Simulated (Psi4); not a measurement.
## GeO: single-point calculation

The run: single-point calculation of GeO, SMILES [O]=[Ge]. Method and program: CCSD(T)/cc-pVTZ, RHF (Psi4 1.11).

The geometry was optimised with B3LYP/6-31G*.

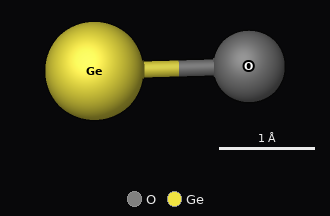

*The structure as given in the input (ball-and-stick view, seen at a tilt). Sticks mark near contacts.*

Bond lengths as drawn: Ge–O 1.64 Å.

### Input file (run.py)
```python
import psi4

psi4.set_memory('1600 MB')
psi4.set_num_threads(1)
psi4.core.set_output_file('geo.out', False)

with open('geo.xyz') as f:
    atoms = ''.join(f.readlines()[2:])
geom = psi4.geometry('0 1\n' + atoms + 'symmetry c1')

options = {'basis': 'cc-pVTZ', 'reference': 'rhf', 'scf_type': 'pk', 'freeze_core': 'true'}
psi4.set_options(options)

e, wfn = psi4.energy('ccsd(t)', molecule=geom, return_wfn=True)
print(f'total energy {e:.8f} hartree = {e * 27.211386:.5f} eV')
```

### File geo.xyz
```
2
GeO
O     -0.080264     0.004048    -0.023536
Ge     0.002475     0.079019     1.608519
```

Run on 1 thread of AMD EPYC (Zen 3), 24 GiB of memory available, shared host.

Launch command:
```bash
python run.py
```

### The program's output
```
=> Loading Basis Set <=

    Name: CC-PVTZ
    Role: ORBITAL
    Keyword: BASIS

         ---------------------------------------------------------
                                   SCF
                              RHF Reference
                        1 Threads,   1525 MiB Core
         ---------------------------------------------------------

  ==> Geometry <==

    Molecular point group: c1
    Full point group: C_inf_v

    Geometry (in Angstrom), charge = 0, multiplicity = 1:

       Center              X                  Y                   Z               Mass
    ------------   -----------------  -----------------  -----------------  -----------------
         O            0.000000000000     0.000000000000    -1.344869612572    15.994914619570
         GE          -0.000000000000    -0.000000000000     0.291000160970    73.921177761000

  Running in c1 symmetry.

  Rotational constants: A = ************  B =      0.47906  C =      0.47906 [cm^-1]
  Rotational constants: A = ************  B =  14361.71700  C =  14361.71700 [MHz]
  Nuclear repulsion =   82.811827764403745

  Charge       = 0
  Multiplicity = 1
  Electrons    = 40
  Nalpha       = 20
  Nbeta        = 20

  ==> Algorithm <==

  SCF Algorithm Type is PK.
  DIIS enabled.
  MOM disabled.
  Fractional occupation disabled.
  Guess Type is SAD.
  Energy threshold   = 1.00e-08
  Density threshold  = 1.00e-08
  Integral threshold = 1.00e-12

  ==> Primary Basis <==

  Basis Set: CC-PVTZ
    Blend: CC-PVTZ
    Number of shells: 25
    Number of basis functions: 73
    Number of Cartesian functions: 84
    Spherical Harmonics?: true
    Max angular momentum: 3

  ==> Integral Setup <==

  Using in-core PK algorithm.
   Calculation information:
      Number of atoms:                   2
      Number of AO shells:              25
      Number of primitives:            145
      Number of atomic orbitals:        84
      Number of basis functions:        73

      Integral cutoff                 1.00e-12
      Number of threads:                 1

  Performing in-core PK
  Using 7298102 doubles for integral storage.
  We computed 52975 shell quartets total.
  Whereas there are 52975 unique shell quartets.

  ==> DiskJK: Disk-Based J/K Matrices <==

    J tasked:                  Yes
    K tasked:                  Yes
    wK tasked:                  No
    Memory [MiB]:             1144
    Schwarz Cutoff:          1E-12

  Minimum eigenvalue in the overlap matrix is 3.3736659880E-03.
  Reciprocal condition number of the overlap matrix is 9.0444470617E-04.
    Using symmetric orthogonalization.

  ==> Pre-Iterations <==

  SCF Guess: Superposition of Atomic Densities via on-the-fly atomic UHF (no occupation information).

   -------------------------
    Irrep   Nso     Nmo
   -------------------------
     A         73      73
   -------------------------
    Total      73      73
   -------------------------

  ==> Iterations <==

                        Total Energy        Delta E     RMS |[F,P]|

   @RHF iter SAD: -2145.49503582220132   -2.14550e+03   0.00000e+00
   @RHF iter   1: -2149.57676960048730   -4.08173e+00   2.37146e-02 DIIS/ADIIS
   @RHF iter   2: -2150.07845930014855   -5.01690e-01   1.48330e-02 DIIS/ADIIS
   @RHF iter   3: -2150.28011283897831   -2.01654e-01   1.94530e-03 DIIS/ADIIS
   @RHF iter   4: -2150.28448046805715   -4.36763e-03   9.81692e-04 DIIS/ADIIS
   @RHF iter   5: -2150.28640503398719   -1.92457e-03   7.08907e-05 DIIS
   @RHF iter   6: -2150.28642209298732   -1.70590e-05   1.22059e-05 DIIS
   @RHF iter   7: -2150.28642275917309   -6.66186e-07   2.67387e-06 DIIS
   @RHF iter   8: -2150.28642282280407   -6.36310e-08   9.03201e-07 DIIS
   @RHF iter   9: -2150.28642283203772   -9.23364e-09   3.91982e-07 DIIS
   @RHF iter  10: -2150.28642283326917   -1.23146e-09   4.04288e-08 DIIS
   @RHF iter  11: -2150.28642283327463   -5.45697e-12   5.44093e-09 DIIS
  Energy and wave function converged.

  ==> Post-Iterations <==

    Orbital Energies [Eh]
    ---------------------

    Doubly Occupied:

       1A   -405.261806     2A    -52.168283     3A    -46.255163
       4A    -46.255163     5A    -46.252146     6A    -20.526932
       7A     -7.215142     8A     -5.189740     9A     -5.189740
      10A     -5.181216    11A     -1.667539    12A     -1.667539
      13A     -1.664675    14A     -1.658019    15A     -1.658019
      16A     -1.218710    17A     -0.607859    18A     -0.442806
      19A     -0.442806    20A     -0.423276

    Virtual:

      21A      0.031013    22A      0.031013    23A      0.140808
      24A      0.231932    25A      0.298894    26A      0.298894
      27A      0.350099    28A      0.350099    29A      0.390560
      30A      0.448197    31A      0.448197    32A      0.594059
      33A      0.843755    34A      0.942113    35A      0.942113
      36A      1.150305    37A      1.150305    38A      1.165784
      39A      1.165784    40A      1.290422    41A      1.290422
      42A      1.339796    43A      1.339796    44A      1.365283
      45A      1.378828    46A      1.378828    47A      1.444292
      48A      1.653992    49A      1.706333    50A      1.706333
      51A      1.816297    52A      1.926798    53A      1.926798
      54A      2.405928    55A      2.405928    56A      2.516933
      57A      2.815049    58A      4.268932    59A      4.268932
      60A      4.966529    61A      5.628200    62A      5.628200
      63A      5.656181    64A      5.656181    65A      5.725397
      66A      5.725397    67A      5.797008    68A      6.829038
      69A      6.829038    70A      7.132761    71A      7.132761
      72A      7.320507    73A      9.321861

    Final Occupation by Irrep:
              A
    DOCC [    20 ]
    NA   [    20 ]
    NB   [    20 ]

  @RHF Final Energy: -2150.28642283327463

   => Energetics <=

    Nuclear Repulsion Energy =             82.8118277644037448
    One-Electron Energy =               -3164.3033426526308176
    Two-Electron Energy =                 931.2050920549521607
    Total Energy =                      -2150.2864228332746279

Computation Completed

Properties will be evaluated at   0.000000,   0.000000,   0.000000 [a0]

Properties computed using the SCF density matrix

 Multipole Moments:

 ------------------------------------------------------------------------------------
     Multipole            Electronic (a.u.)      Nuclear  (a.u.)        Total (a.u.)
 ------------------------------------------------------------------------------------

 L = 1.  Multiply by 2.5417464519 to convert [e a0] to [Debye]
 Dipole X            :          0.0000000            0.0000000            0.0000000
 Dipole Y            :         -0.0000000            0.0000000           -0.0000000
 Dipole Z            :          4.3504554           -2.7343425            1.6161129
 Magnitude           :                                                    1.6161129

 ------------------------------------------------------------------------------------

	total time  =         11 seconds =       0.18 minutes
 MINTS: Wrapper to libmints.

   Calculation information:
      Number of threads:                 1
      Number of atoms:                   2
      Number of AO shells:              25
      Number of SO shells:              25
      Number of primitives:            145
      Number of atomic orbitals:        84
      Number of basis functions:        73

      Number of irreps:                  1
      Integral cutoff                 1.00e-12
      Number of functions per irrep: [  73 ]

 OEINTS: Overlap, kinetic, potential, dipole, and quadrupole integrals
         stored in file 35.

      Computing two-electron integrals...done
      Computed 732534 non-zero two-electron integrals.
        Stored in file 33.

	Wfn Parameters:
	--------------------
	Wavefunction         = CCSD_T
	Number of irreps     = 1
	Number of MOs        = 73
	Number of active MOs = 63
	AO-Basis             = NONE
	Semicanonical        = false
	Reference            = RHF
	Print Level          = 1

	IRREP	# MOs	# FZDC	# DOCC	# SOCC	# VIRT	# FZVR
	-----	-----	------	------	------	------	------
	 A	   73	    10	    10	    0	    53	    0
	Transforming integrals...
	IWL integrals will be deleted.
	(OO|OO)...
	Presorting SO-basis two-electron integrals.
	Sorting File: SO Ints (nn|nn) nbuckets = 1
	Constructing frozen core operators
	Starting first half-transformation.
	Sorting half-transformed integrals.
	First half integral transformation complete.
	Starting second half-transformation.
	Two-electron integral transformation complete.
	(OO|OV)...
	Starting second half-transformation.
	Two-electron integral transformation complete.
	(OO|VV)...
	Starting second half-transformation.
	Two-electron integral transformation complete.
	(OV|OO)...
	Starting first half-transformation.
	Sorting half-transformed integrals.
	First half integral transformation complete.
	Starting second half-transformation.
	Two-electron integral transformation complete.
	(OV|OV)...
	Starting second half-transformation.
	Two-electron integral transformation complete.
	(OV|VV)...
	Starting second half-transformation.
	Two-electron integral transformation complete.
	(VV|OO)...
	Starting first half-transformation.
	Sorting half-transformed integrals.
	First half integral transformation complete.
	Starting second half-transformation.
	Two-electron integral transformation complete.
	(VV|OV)...
	Starting second half-transformation.
	Two-electron integral transformation complete.
	(VV|VV)...
	Starting second half-transformation.
	Two-electron integral transformation complete.
	Frozen core energy     =  -2095.20440307576109

	Size of irrep 0 of <ab|cd> integrals:      7.890 (MW) /     63.124 (MB)
	Total:                                     7.890 (MW) /     63.124 (MB)

	Size of irrep 0 of <ia|bc> integrals:      1.489 (MW) /     11.910 (MB)
	Total:                                     1.489 (MW) /     11.910 (MB)

	Size of irrep 0 of tijab amplitudes:       0.281 (MW) /      2.247 (MB)
	Total:                                     0.281 (MW) /      2.247 (MB)

	Nuclear Rep. energy          =     82.81182776440374
	SCF energy                   =  -2150.28642283327463
	One-electron energy          =   -252.88519750446318
	Two-electron energy          =    114.99134998255019
	Reference energy             =  -2150.28642283327054

	total time  =          2 seconds =       0.03 minutes
            **************************
            *                        *
            *        CCENERGY        *
            *                        *
            **************************

    Nuclear Rep. energy (wfn)     =   82.811827764403745
    SCF energy          (wfn)     = -2150.286422833274628
    Reference energy    (file100) = -2150.286422833270535

    Input parameters:
    -----------------
    Wave function   =     CCSD_T
    Reference wfn   =     RHF
    Brueckner       =     No
    Memory (Mbytes) =     1600.0
    Maxiter         =     50
    R_Convergence   =     1.0e-07
    E_Convergence   =     1.0e-06
    Restart         =     Yes
    DIIS            =     Yes
    AO Basis        =     NONE
    ABCD            =     NEW
    Cache Level     =     2
    Cache Type      =     LOW
    Print Level     =     1
    Num. of threads =     1
    # Amps to Print =     10
    Print MP2 Amps? =     No
    Analyze T2 Amps =     No
    Print Pair Ener =     No
    Local CC        =     No
    SCS-MP2         =     False
    SCSN-MP2        =     False
    SCS-CCSD        =     False

MP2 correlation energy -0.4187516486635256
                Solving CC Amplitude Equations
                ------------------------------
  Iter             Energy              RMS        T1Diag      D1Diag    New D1Diag    D2Diag
  ----     ---------------------    ---------   ----------  ----------  ----------   --------
     0        -0.418751648663526    0.000e+00    0.000000    0.000000    0.000000    0.163210
     1        -0.383355448373790    1.280e-01    0.023197    0.067433    0.067433    0.163241
     2        -0.403177990475467    7.865e-02    0.017975    0.050909    0.050909    0.171045
     3        -0.409911989762670    2.391e-02    0.022407    0.065100    0.065100    0.178296
     4        -0.409304626917328    7.810e-03    0.024450    0.071430    0.071430    0.180216
     5        -0.409447572752832    3.151e-03    0.025239    0.074206    0.074206    0.179728
     6        -0.409509814518303    1.045e-03    0.025473    0.075040    0.075040    0.179459
     7        -0.409468476670740    3.841e-04    0.025504    0.075167    0.075167    0.179323
     8        -0.409468826289045    1.155e-04    0.025525    0.075247    0.075247    0.179311
     9        -0.409470923683284    4.024e-05    0.025527    0.075255    0.075255    0.179315
    10        -0.409468277194718    1.455e-05    0.025527    0.075256    0.075256    0.179317
    11        -0.409468188748176    6.468e-06    0.025526    0.075253    0.075253    0.179318
    12        -0.409468396273075    2.042e-06    0.025527    0.075254    0.075254    0.179318
    13        -0.409468326218642    7.806e-07    0.025526    0.075254    0.075254    0.179318
    14        -0.409468343453267    2.239e-07    0.025526    0.075254    0.075254    0.179318
    15        -0.409468337186111    6.144e-08    0.025526    0.075254    0.075254    0.179318

    Iterations converged.

    Largest TIA Amplitudes:
              7   1        -0.0700917492
              8   0        -0.0700917492
              6   2        -0.0222788035
              7   5        -0.0208204028
              8   4        -0.0208204028
              6   8         0.0149796652
              7  13        -0.0123076332
              8  14         0.0123076332
              6  11        -0.0093796201
              7  20         0.0086815767

    Largest TIjAb Amplitudes:
      7   7   1   1        -0.0674059515
      8   8   0   0        -0.0674059515
      9   9   0   0        -0.0484494694
      9   9   1   1        -0.0484494694
      7   8   1   0        -0.0452623392
      8   7   0   1        -0.0452623392
      7   7   1  10        -0.0315029019
      7   7  10   1        -0.0315029019
      8   8   0   9        -0.0315029019
      8   8   9   0        -0.0315029019

    SCF energy       (wfn)                    = -2150.286422833274628
    Reference energy (file100)                = -2150.286422833270535

    Opposite-spin MP2 correlation energy      =   -0.301153268448301
    Same-spin MP2 correlation energy          =   -0.117598380215224
    Singles MP2 correlation energy            =   -0.000000000000000
    MP2 correlation energy                    =   -0.418751648663526
      * MP2 total energy                      = -2150.705174481934137

    Opposite-spin CCSD correlation energy     =   -0.310109292890704
    Same-spin CCSD correlation energy         =   -0.099359044295406
    Singles CCSD correlation energy           =    0.000000000000000
    CCSD correlation energy                   =   -0.409468337186111
      * CCSD total energy                     = -2150.695891170456434

            **************************
            *                        *
            *        CCTRIPLES       *
            *                        *
            **************************

    Wave function   =    CCSD_T
    Reference wfn   =      RHF

    Nuclear Rep. energy (wfn)                =   82.811827764403745
    SCF energy          (wfn)                = -2150.286422833274628
    Reference energy    (file100)            = -2150.286422833270535
    CCSD energy         (file100)            =   -0.409468337186111
    Total CCSD energy   (file100)            = -2150.695891170456434

    Number of ijk index combinations:              220
    Approx. words needed per explicit thread:          595508
    Number of threads for explicit ijk threading:    1

    MKL num_threads set to 1 for explicit threading.

    (T) energy                                =   -0.024571694994720
      * CCSD(T) total energy                  = -2150.720462865451282
```

### Standard output
```
total energy -2150.72046287 hartree = -58524.08469 eV
```

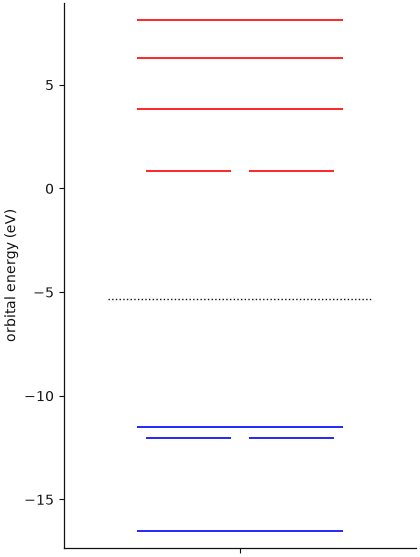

*Orbital energies near the frontier (SCF reference); the dotted line parts filled from empty levels, and levels within 0.02 eV of each other stand side by side.*

Highest filled −11.52 eV, lowest empty 0.84 eV, 12.36 eV apart.

### Summary

| quantity | value |
| --- | --- |
| outcome | converged |
| total energy | −2150.720463 hartree |
| SCF energy | −2150.286423 hartree |
| MP2 energy | −2150.705174 hartree |
| CCSD energy | −2150.695891 hartree |
| correlation energy | −0.434040 hartree |
| (T) correction | −0.024572 hartree |
| basis functions | 73 |
| T1 diagnostic | 0.026 |
| HOMO of the SCF reference | −11.52 eV |
| LUMO of the SCF reference | 0.84 eV |
| wall time | 27 s |
| peak memory | 1.1 GiB |

### Remarks

Further notes kept with the run: large T1.
